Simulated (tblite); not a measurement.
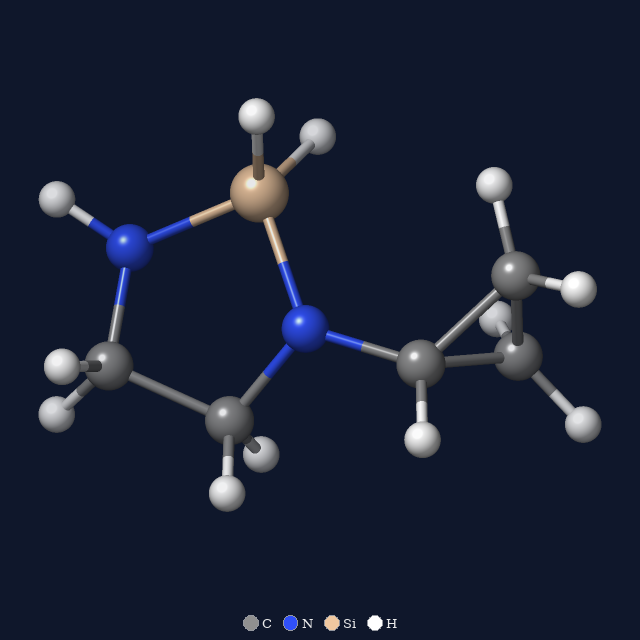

A ball-and-stick model of a molecule.

Computed geometry: GFN2-xTB optimisation. A GFN2-xTB frequency run at this geometry shows a minimum.

Describe the molecule.

It has 20 atoms: 5 carbon, 12 hydrogen, 2 nitrogen and 1 silicon (C5H12N2Si). As SMILES it reads `C1CN(C2CC2)[SiH2]N1`. Independent rings (smallest set): 1 of 3 members, 1 of 5 members. Among its groups: Si–H bond, Si–N bond. The point group is C1. Coordination, clear cases only: 2 C tetrahedral.

Run time: the GFN2-xTB harmonic vibrations run behind this (20 atoms in its input) took 2.6 s of wall time on one thread of Intel Xeon at 2.5 GHz, with a peak memory of 0.18 GiB. The host was shared with other jobs, which can slow a run.
